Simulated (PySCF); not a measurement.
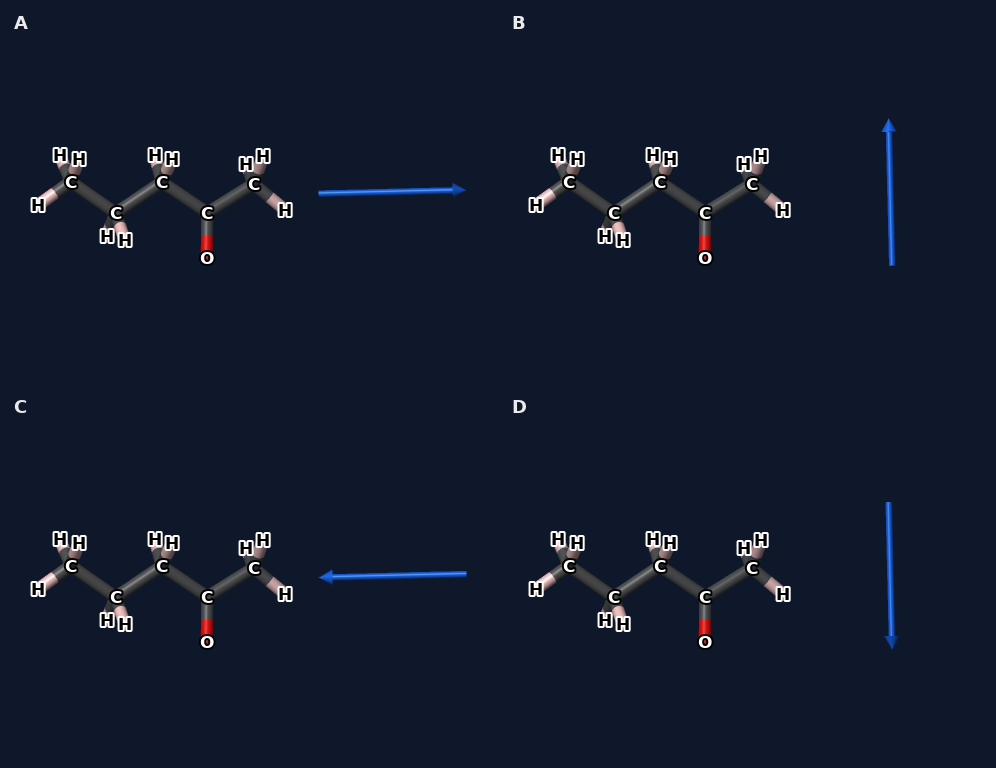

The same molecule four times, each with an arrow. Computed geometry: PBE0-D3(BJ)/def2-SVP optimisation. No frequency run is at hand to confirm it as a minimum. Level of theory: B3LYP/def2-SVPD in chloroform (IEF-PCM) (PySCF 2.14.0).

Which arrow points along the dipole moment, from the negative to the positive end?

B. The dipole moment is 3.64 D.

Timing: the TDDFT B3LYP/def2-SVPD run behind this (16 atoms in its input) took 24 s of wall time on one thread of Intel Xeon Platinum 8581C, with a peak memory of 0.92 GiB. The host was shared with other jobs, which can slow a run.
